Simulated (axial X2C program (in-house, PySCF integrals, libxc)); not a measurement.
**Run report: NbGa, relativistic diatomic calculation**

NbGa, single determinant with M_S = 2 and |Λ| = 0 (not the lowest found). Computed at this level: PBE0, spin-free X2C-1e, Nb dyall-cv3z, Ga dyall-cv3z (cores contracted) (axial X2C program (in-house, PySCF integrals, libxc)).

Input file:
```
{"zs": [41, 31], "q": 0, "bas": ["dyall-cv3z", "dyall-cv3z"], "levels": ["PBE0", "HF", "TPSS"], "cc": true, "r0": 2.71, "thr": -1.0, "nmax": 90, "npts": 10, "nst": 2, "ntry": 6}
```

The line is the task of a batch: nuclear charges, charge, bases, the levels to run, a first guess of the distance and further settings. This report covers PBE0 without spin-orbit coupling. The log is that of the reference distance 2.557 Å, started from orbitals converged before.

The run was one of a batch that the task file lists, launched with:
```bash
python <driver script> task.json out
```

Log:
```
spin-free X2C-1e  PBE0
basis functions 262  fitting functions 1327  grid points 5799
iter        total energy     max residual
   1      -5762.757142758     5.93e-05
   2      -5762.757142821     3.25e-05
   3      -5762.757142842     2.94e-05
   4      -5762.757142844     2.31e-05
   5      -5762.757142851     1.84e-05
converged
one-electron -8505.85239680  Coulomb 2675.56825968  exact exchange -48.05148433  xc functional -147.45798408  nuclear repulsion 263.03646268
```

The points of the curve:

```tsv
R (Å)	E (hartree)	dipole (D; origin at the first atom, positive when the second is positive)	highest filled (eV)	lowest empty (eV)
2.404	−5762.749238	−0.77	−4.75	−2.68
2.480	−5762.754065	−0.76	−4.70	−2.62
2.557	−5762.757143	−0.77	−4.65	−2.56
2.647	−5762.758990	−0.75	−4.59	−2.49
2.736	−5762.759413	−0.69	−4.55	−2.42
```

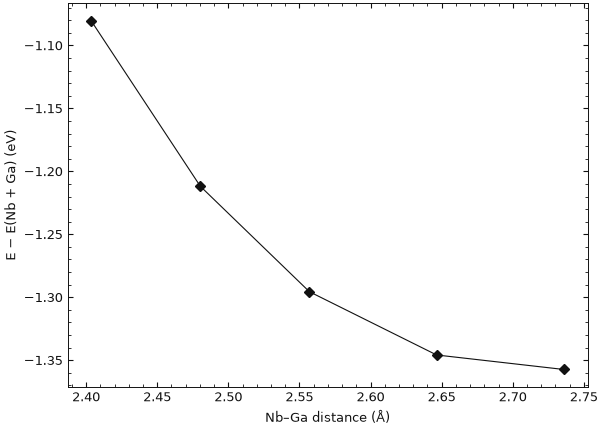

**Figure 1.** Energy at 5 bond lengths, for one set of occupations held fixed; the line joins the points. The lowest point is at 2.74 Å, the end of the range, so no minimum is bracketed. The lowest point lies 1.36 eV below Nb + Ga.

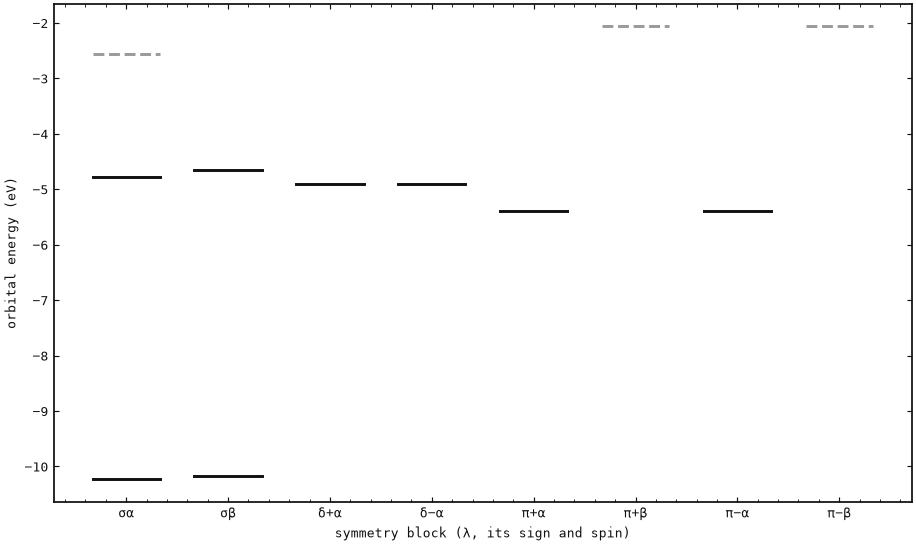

**Figure 2.** Orbital energies near the frontier at 2.56 Å, filled (solid) and empty (dashed); a label such as π−α means λ = −1 and α spin. The highest filled orbital (σβ; 59 % Ga p, 21 % Nb d) lies at −4.65 eV, the lowest empty one (σα; 63 % Nb d, 26 % Ga p) at −2.56 eV.

Results in brief:

```tsv
quantity	value
outcome	converged
largest ⟨S²⟩ along the curve	6.86
hardware	1 thread of Arm Neoverse V1, 24 GiB of memory available, shared host
wall time	15 s
peak memory	0.65 GiB
```

Remarks:

⟨S²⟩ reaches 6.86 where a pure state of this multiplicity has 6.00, so the determinant is spin-contaminated. Caveats: 5 of the 10 points asked for were kept.
